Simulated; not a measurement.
# Run report: Sr8SnTi7O24, single-point calculation

The run: single-point calculation of Sr8SnTi7O24 (defect cell, 40 atoms in the cell). Method and program: DFT, r2SCAN, PAW, plane waves.

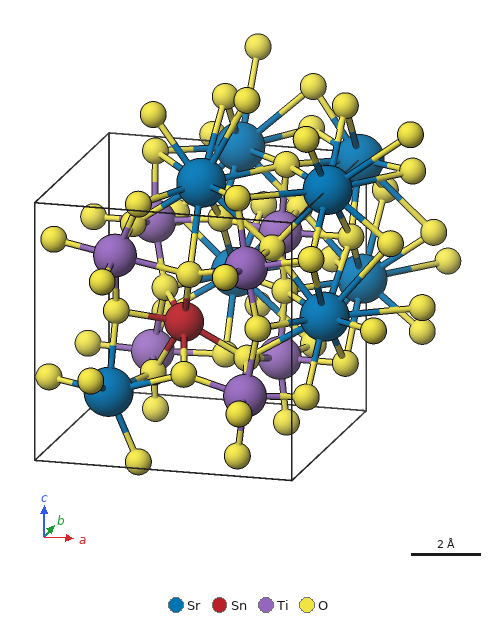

Fig. 1: The structure (ball-and-stick view of the cell of the calculation, seen slightly off an axis; bonded neighbours outside the cell are drawn too).

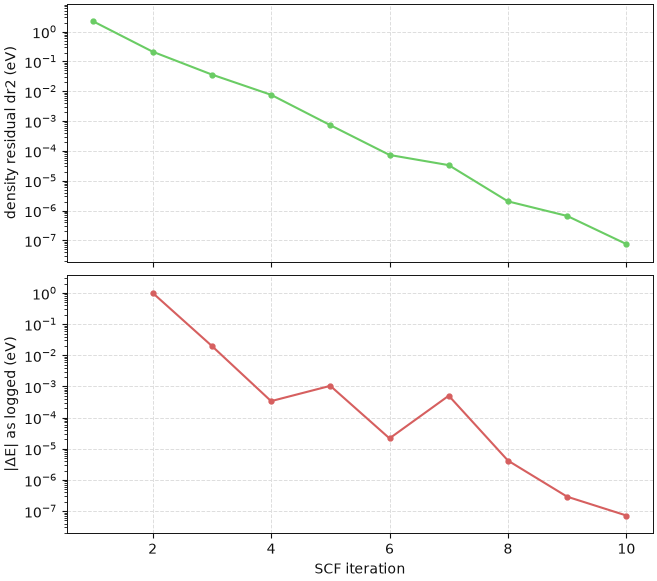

Fig. 2: Convergence of the self-consistent field: density residual dr2 and size of the energy change against the SCF iteration. The residual falls at every step.

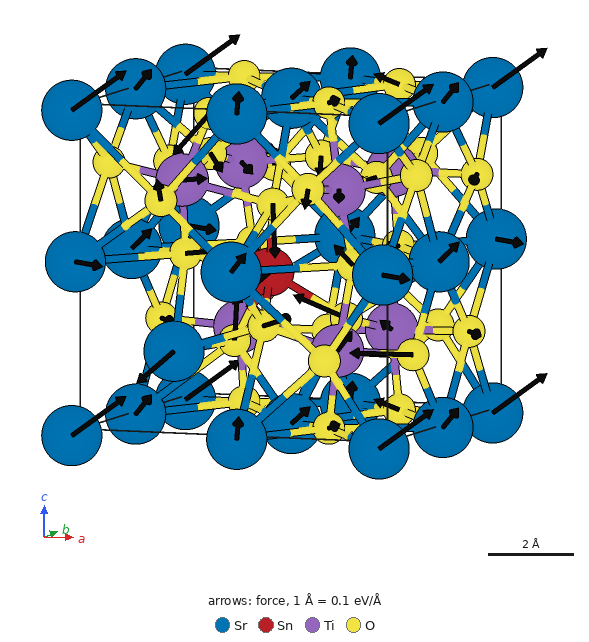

Fig. 3: Forces on the atoms as black arrows (ball-and-stick view of the cell of the calculation, seen slightly off an axis). The largest act on Sr1 (0.17 eV/Å); O20, O25, O33 (0.16 eV/Å); O18, O29, O30 (0.15 eV/Å); O17, O39 (0.14 eV/Å), among others. Atoms are counted from 1 in the order of the input and aren't labelled in the picture. 

The input that produced these results follows, with the program's output.

Input:
```yaml
crystal:
  lattice:
    - [7.782821, 0.000000, 0.000000]
    - [0.000000, 7.782821, 0.000000]
    - [0.000000, 0.000000, 7.782821]
  atoms:
    - { symbol: Sr, position: [0.980065, 0.980119, 0.980750] }
    - { symbol: Sr, position: [0.988011, 0.989865, 0.514318] }
    - { symbol: Sr, position: [0.990469, 0.513924, 0.988158] }
    - { symbol: Sr, position: [0.981789, 0.503679, 0.497934] }
    - { symbol: Sr, position: [0.513981, 0.987630, 0.990464] }
    - { symbol: Sr, position: [0.498253, 0.981322, 0.504204] }
    - { symbol: Sr, position: [0.504090, 0.497455, 0.981946] }
    - { symbol: Sr, position: [0.223016, 0.222454, 0.223213] }
    - { symbol: Sn, position: [0.450793, 0.450397, 0.451150] }
    - { symbol: Ti, position: [0.242117, 0.242860, 0.747996] }
    - { symbol: Ti, position: [0.243425, 0.747393, 0.242396] }
    - { symbol: Ti, position: [0.252635, 0.736336, 0.749055] }
    - { symbol: Ti, position: [0.747722, 0.241927, 0.243501] }
    - { symbol: Ti, position: [0.748847, 0.252458, 0.736850] }
    - { symbol: Ti, position: [0.736647, 0.748507, 0.252904] }
    - { symbol: Ti, position: [0.742450, 0.742144, 0.742706] }
    - { symbol: O, position: [0.336802, 0.229482, 0.958419] }
    - { symbol: O, position: [0.227116, 0.311999, 0.514171] }
    - { symbol: O, position: [0.240423, 0.792826, 0.005236] }
    - { symbol: O, position: [0.311153, 0.677010, 0.512013] }
    - { symbol: O, position: [0.712335, 0.261471, 0.002199] }
    - { symbol: O, position: [0.799574, 0.235687, 0.510111] }
    - { symbol: O, position: [0.765566, 0.738456, 0.008189] }
    - { symbol: O, position: [0.748594, 0.775799, 0.507470] }
    - { symbol: O, position: [0.958342, 0.336367, 0.229822] }
    - { symbol: O, position: [0.005045, 0.240061, 0.793461] }
    - { symbol: O, position: [0.002002, 0.711907, 0.261958] }
    - { symbol: O, position: [0.008140, 0.765299, 0.738981] }
    - { symbol: O, position: [0.514000, 0.226692, 0.312843] }
    - { symbol: O, position: [0.511941, 0.310819, 0.677530] }
    - { symbol: O, position: [0.509938, 0.798917, 0.236048] }
    - { symbol: O, position: [0.507313, 0.748034, 0.776466] }
    - { symbol: O, position: [0.230007, 0.957779, 0.337315] }
    - { symbol: O, position: [0.262007, 0.001540, 0.712409] }
    - { symbol: O, position: [0.312565, 0.513531, 0.227468] }
    - { symbol: O, position: [0.235888, 0.509578, 0.799528] }
    - { symbol: O, position: [0.792893, 0.004594, 0.240746] }
    - { symbol: O, position: [0.738529, 0.007892, 0.765548] }
    - { symbol: O, position: [0.677192, 0.511491, 0.311350] }
    - { symbol: O, position: [0.776428, 0.506977, 0.748740] }
  symmetry: { detect: false }
kpoints:
  mp_grid: { grid: [1, 1, 1], shift: [0.25, 0.25, 0.25] }
hamiltonian:
  xc: r2scan
scf:
  occupations: { method: fermi_dirac, width: 0.01 }
output:
  forces: true
  eigenvalues: true
  populations: true
  eigenstates: { kpoints: [[0.25, 0.25, 0.25]], e_range: [-6.0, 6.0], localisation: true }
```

Launched with:
```bash
dft run in.yaml --threads 8 --pin off --max-ram 15200MiB --runs-dir r --events-out ev --progress --plain
```

Log:
```
Pseudopotentials: kind: paw
Functional definition: r2SCAN
  parameter k0 = 0.174
  parameter k1 = 0.065
  parameter a1 = 4.9479
  exchange = r2scan_x(k0 = k0, k1 = k1, a1 = a1)
  correlation = r2scan_c
Crystal: 40 atoms, lattice volume = 471.423 Å³
Basis set: ecut = 500 eV, 11981 PW (Γ), exchange–correlation on 240×240×240 points (64 copies of the dense FFT grid, shifted against one another)
Bands: 201, of which v1, the nominal top of the filled ones, is band 161 counted from 1 (160 counted from 0)
Symmetry: 1 space group operations
k-points: 1
Non-local potential: Sr, projectors of the file, l = 0: 3, l = 1: 2, l = 2: 2
Non-local potential: Sn, projectors of the file, l = 0: 2, l = 1: 2, l = 2: 2, l = 3: 2
Non-local potential: Ti, projectors of the file, l = 0: 3, l = 1: 2, l = 2: 3, l = 3: 1
Non-local potential: O, projectors of the file, l = 0: 2, l = 1: 2, l = 2: 1
PAW form: soft (Blöchl's): semilocal exchange-correlation on the pseudo side does not see the compensation charge
PAW frozen core: Sr, regenerated for the run's functional (the file was generated under x = pbe(κ = 0.804, μ = 0.2195149727645171), c = pbe(β = 0.06672455060314922))
PAW frozen core: Sn, regenerated for the run's functional (the file was generated under x = pbe(κ = 0.804, μ = 0.2195149727645171), c = pbe(β = 0.06672455060314922))
PAW frozen core: Ti, regenerated for the run's functional (the file was generated under x = pbe(κ = 0.804, μ = 0.2195149727645171), c = pbe(β = 0.06672455060314922))
PAW frozen core: O, regenerated for the run's functional (the file was generated under x = pbe(κ = 0.804, μ = 0.2195149727645171), c = pbe(β = 0.06672455060314922))
PAW one-centre angular grid: Sr, 302 points (default); XC on 160 Gauss nodes
PAW one-centre angular grid: Sn, 590 points (default); XC on 249 of its mesh's 2787 points in the sphere
PAW one-centre angular grid: Ti, 590 points (default); XC on 160 Gauss nodes
PAW one-centre angular grid: O, 302 points (default); XC on 160 Gauss nodes
Initial density: superposition of atomic densities (neutral atoms: chi_scale 0, normalization atom), corrected by the library's trained network
Initial wavefunctions: pseudopotential atomic-orbital guess
Functional: x = r2scan, c = r2scan; τ floored in thin density (d = 2e-4 eV/Å³)
SCF iter   1: F=—  HF=-65720.512346 eV  |F-HF|=—  |Δ(HF+E_count)|=         —  Δρ=1.95e-2  dr2=2.20e0  dr2_τ=2.20e0  ethr=1.77e-3  ⟨swp⟩=6.0  Hψ=911  notcnv=0  defer=12
preconditioner: auto → Resta (q_TF=auto, 2.560 Å⁻¹)  ε∞=4.7  [insulator: Δε(μ)=3.733 eV  Ē_g=14.035 eV  σ=0.010 eV  W_gap=1.00  n_scr=146 (ndim 8)  ℏωp=27.0 eV  f_vac=0.001  D(μ)=0.00/eV (n_scr^D=0)  ε∞_Penn≈4.7]
SCF iter   2: F=—  HF=-65721.525633 eV  |F-HF|=—  |Δ(HF+E_count)|=    1.01e0  Δρ=9.22e-3  dr2=2.13e-1  dr2_τ=1.04e-1  ethr=6.82e-4  ⟨swp⟩=3.0  Hψ=397  notcnv=0  defer=34
SCF iter   3: F=—  HF=-65721.505590 eV  |F-HF|=—  |Δ(HF+E_count)|=   2.00e-2  Δρ=3.67e-3  dr2=3.64e-2  dr2_τ=3.19e-3  ethr=6.60e-5  ⟨swp⟩=3.0  Hψ=277  notcnv=0  defer=34
SCF iter   4: F=—  HF=-65721.505251 eV  |F-HF|=—  |Δ(HF+E_count)|=   3.39e-4  Δρ=1.46e-3  dr2=7.62e-3  dr2_τ=1.17e-3  ethr=1.13e-5  ⟨swp⟩=2.0  Hψ=254  notcnv=0  defer=34
SCF iter   5: F=—  HF=-65721.504205 eV  |F-HF|=—  |Δ(HF+E_count)|=   1.05e-3  Δρ=4.12e-4  dr2=7.31e-4  dr2_τ=7.48e-5  ethr=2.37e-6  ⟨swp⟩=2.0  Hψ=287  notcnv=0  defer=34
SCF iter   6: F=—  HF=-65721.504184 eV  |F-HF|=—  |Δ(HF+E_count)|=   2.16e-5  Δρ=1.35e-4  dr2=7.31e-5  dr2_τ=9.45e-6  ethr=2.27e-7  ⟨swp⟩=2.0  Hψ=245  notcnv=0  defer=34
SCF iter   7: F=—  HF=-65721.503678 eV  |F-HF|=—  |Δ(HF+E_count)|=   5.06e-4  Δρ=8.18e-5  dr2=3.33e-5  dr2_τ=3.50e-6  ethr=2.27e-8  ⟨swp⟩=2.0  Hψ=324  notcnv=0  defer=34
SCF iter   8: F=—  HF=-65721.503674 eV  |F-HF|=—  |Δ(HF+E_count)|=   4.18e-6  Δρ=2.04e-5  dr2=2.03e-6  dr2_τ=1.80e-7  ethr=1.03e-8  ⟨swp⟩=2.0  Hψ=265  notcnv=0  defer=34
SCF iter   9: F=—  HF=-65721.503674 eV  |F-HF|=—  |Δ(HF+E_count)|=   2.90e-7  Δρ=1.13e-5  dr2=6.58e-7  dr2_τ=5.29e-8  ethr=6.31e-10  ⟨swp⟩=2.0  Hψ=290  notcnv=0  defer=34
SCF iter  10: F=-65721.503674 eV  HF=-65721.503674 eV  |F-HF|=5.46e-8  |Δ(HF+E_count)|=   7.22e-8  Δρ=3.94e-6  dr2=7.49e-8  dr2_τ=7.50e-9  ethr=3.11e-11  ⟨swp⟩=16.0  Hψ=1281  notcnv=0
SCF 1 converged in 10 iterations: F = -65721.503674 eV  dr2 = 7.49e-8
  greatest PAW one-centre occupation: 1.000 electrons in one spin orbital (limit 2), on the Ti atom at site 9 (counted from 0), in its partial waves of l = 1
NSCF: frozen V_eff on 1 k-points
SCF converged after 10 iterations
Free energy (F): -65721.503674 eV
Harris-Foulkes:  -65721.503674 eV  (|F-HF|=5.46e-8)
Internal energy: -65721.503674 eV  (E = F + TS)
E sigma→0 (E₀):  -65721.503674 eV
Fermi energy:    11.123399 eV
--- Per-component energies (eV) ---
  E_band       = -1691.912066
  E_kinetic    = 8379.743880
  E_local      = -19024.383311  (includes V_loc(G=0)·N_el)
  E_nonlocal   = 2737.125247
  E_hartree    = 6899.236797
  E_xc         = -4140.874744
  E_vxc        = -5055.692298  (∫ρ·V_xc dr)
  E_paw        = -37118.984206  (= ΣΔE_a)
  E_vpaw       = -2836.959242  (= ΣTr[D̂ρ^β])
  E_aug_tail   = 0.025570  (compensation charges beyond the density's cutoff)
  E_vtau       = 309.758425  (kinetic-family band-sum trace: ∫τ·v_τ [+ j·A + Jᵃ·Aᵃ] dr)
  E_ewald      = -23450.419152
  E_core_change = -2.973754  (= ΣΔE_core)
  E_smearing   = -0.000000  (= −TS)
  E_closure    = 0.000000  (closes the sum)
  Σ components = -65721.503674   (vs F -65721.503674, Δ=0.00e0)
--- Forces (eV/Å), atoms counted from 1 ---
  atom   1  Sr     0.10494896     0.09309916     0.08934583
  atom   2  Sr     0.04928419     0.05993172    -0.01659146
  atom   3  Sr     0.04936800    -0.02236742     0.05235535
  atom   4  Sr     0.03868108     0.03773021     0.04651349
  atom   5  Sr    -0.01143498     0.04573924     0.05021258
  atom   6  Sr     0.02437191     0.03890783     0.04352920
  atom   7  Sr     0.03105188     0.04734886     0.03784000
  atom   8  Sr    -0.06935616    -0.07270872    -0.07299498
  atom   9  Sn    -0.07380454    -0.06245441    -0.07443264
  atom  10  Ti     0.05115840     0.03837177     0.00182239
  atom  11  Ti     0.03530888     0.01323982     0.06163277
  atom  12  Ti     0.03871905    -0.02365706    -0.02596480
  atom  13  Ti     0.02073188     0.04716211     0.04424789
  atom  14  Ti    -0.01038771     0.02751186    -0.03685400
  atom  15  Ti    -0.02211660    -0.02581273     0.02523154
  atom  16  Ti    -0.01241912    -0.02198536    -0.01337797
  atom  17  O     -0.09712949     0.00615423    -0.10630119
  atom  18  O      0.14457839     0.01408183     0.01615196
  atom  19  O     -0.00064742    -0.01623825     0.01586132
  atom  20  O      0.05933961    -0.15008512    -0.00590241
  atom  21  O      0.03763311    -0.02032598     0.01412698
  atom  22  O     -0.05211944     0.00930142     0.04683194
  atom  23  O     -0.06103570    -0.01511009     0.02478883
  atom  24  O     -0.01779552    -0.05210964    -0.00008050
  atom  25  O     -0.12530103    -0.10143703     0.01032862
  atom  26  O      0.01403250    -0.00462409    -0.01971991
  atom  27  O      0.01441453     0.04872186    -0.01719949
  atom  28  O      0.00891714    -0.05791398    -0.01575115
  atom  29  O      0.01093228     0.15037825     0.00348776
  atom  30  O     -0.01663231     0.06027729    -0.13826892
  atom  31  O      0.04138933    -0.04598433     0.00776079
  atom  32  O      0.00282830    -0.01660493    -0.05196964
  atom  33  O      0.00132402    -0.11732085    -0.11548543
  atom  34  O     -0.01832143     0.02303134     0.04942815
  atom  35  O      0.00284825     0.01390968     0.13532207
  atom  36  O      0.01494719     0.04254178    -0.05008469
  atom  37  O     -0.01377143     0.02477896     0.00099180
  atom  38  O     -0.00996596     0.00312610    -0.05063516
  atom  39  O     -0.12919373    -0.01877415     0.05294885
  atom  40  O     -0.05524696     0.00027834    -0.01899420
  max |Σ_I F_I| component: 1.52e-4 eV/Å
--- Band table (eV) ---
  k-point 0: bands = ["-48.8108", "-48.7885", "-48.7865", "-48.7850", "-48.2681", "-48.2645", "-48.2632", "-24.1141", "-24.1131", "-24.1014", "-24.0639", "-24.0615", "-24.0568", "-24.0310", "-24.0258", "-24.0243", "-24.0056", "-23.9874", "-23.9853", "-23.9131", "-23.5864", "-23.5814", "-23.5791", "-23.5583", "-23.5555", "-23.5509", "-23.5219", "-23.5181", "-23.5145", "-23.2528", "-23.2429", "-23.2401", "-23.1444", "-23.1410", "-23.1381", "-22.5422", "-11.4103", "-11.4091", "-11.1429", "-10.9984",
      "-10.9979", "-8.9594", "-8.7806", "-8.6670", "-8.6312", "-8.3704", "-8.3026", "-8.1440", "-8.0012", "-7.9607", "-7.8951", "-7.8765", "-7.8354", "-7.7554", "-7.7462", "-7.6804", "-7.6770", "-7.6588", "-7.6334", "-7.5816", "-7.4015", "-7.3904", "-7.3512", "-7.1237", "-7.0767", "-5.4279", "-5.1511", "-5.1474", "-4.7867", "-4.7292", "-4.7190", "-4.7071", "-4.6646", "-4.6426", "-4.5970", "-4.5915", "-4.5247", "-4.4880", "-4.4778", "-4.4095",
      "-4.3342", "-4.3222", "-4.2667", "-4.2124", "-4.2020", "-4.1173", "-3.7672", "-3.4039", "-3.3982", "3.3366", "5.2158", "5.2729", "5.3863", "5.4448", "5.4934", "5.5339", "5.6538", "5.6773", "5.7784", "5.8588", "5.8974", "6.0875", "6.1066", "6.1523", "6.1956", "6.3573", "6.3637", "6.4093", "6.4649", "6.5157", "6.5851", "6.6962", "6.7264", "6.7613", "6.8070", "6.8131", "6.9026", "6.9520", "6.9685", "7.0161",
      "7.1115", "7.1200", "7.1352", "7.2445", "7.2465", "7.2699", "7.4540", "7.4807", "7.7282", "7.9040", "7.9371", "7.9567", "8.0307", "8.1135", "8.2166", "8.2222", "8.2343", "8.2900", "8.3317", "8.3726", "8.4253", "8.5453", "8.5610", "8.5762", "8.6549", "8.6963", "8.7132", "8.7896", "8.7974", "8.9201", "8.9329", "9.0077", "9.0929", "9.1451", "9.1513", "9.1810", "9.2153", "9.2464", "9.3639", "9.4102",
      "9.4525", "12.7942", "12.9709", "12.9904", "13.2889", "13.4164", "13.4293", "13.6061", "13.6349", "13.7114", "13.8263", "13.9772", "14.0302", "14.0365", "14.3244", "14.3375", "14.3895", "14.4473", "14.4644", "14.4794", "14.5471", "14.5894", "14.6148", "15.3245", "15.3341", "15.5896", "15.7258", "15.8460", "16.1539", "16.2917", "16.3831", "16.3952", "16.8903", "16.9327", "16.9909", "17.3086", "17.3778", "17.5330", "17.5564", "17.5665",
      "17.8176"]
--- Löwdin populations: 40 sites ---
  site symbol       q [e]
     0     Sr      8.2487
     1     Sr      8.2521
     2     Sr      8.2521
     3     Sr      8.2521
     4     Sr      8.2521
     5     Sr      8.2520
     6     Sr      8.2521
     7     Sr      8.2352
     8     Sn     12.3294
     9     Ti     10.7165
    10     Ti     10.7165
    11     Ti     10.6945
    12     Ti     10.7163
    13     Ti     10.6945
    14     Ti     10.6946
    15     Ti     10.7334
    16      O      7.0095
    17      O      6.9697
    18      O      6.9116
    19      O      6.8398
    20      O      6.9425
    21      O      6.8579
    22      O      6.9636
    23      O      6.8634
    24      O      7.0099
    25      O      6.9112
    26      O      6.9433
    27      O      6.9631
    28      O      6.9697
    29      O      6.8397
    30      O      6.8569
    31      O      6.8629
    32      O      7.0094
    33      O      6.9423
    34      O      6.9696
    35      O      6.8578
    36      O      6.9118
    37      O      6.9635
    38      O      6.8400
    39      O      6.8630
  spilling = 0.008186 (of n_electrons = 322.000000)
```

Results in brief:

```tsv
quantity	value
outcome	converged
electrons treated	322
free energy	−65721.5037 eV
Fermi energy	11.123 eV
largest force (length of the vector)	0.166 eV/Å
hardware	8 threads of Intel Xeon, 16 GiB of memory available, shared host
wall time	7.1 s (CPU time 50 s)
peak memory	1.8 GiB
```

Remarks:

The k-point mesh is coarse for a cell of this size, so the results may not be converged.
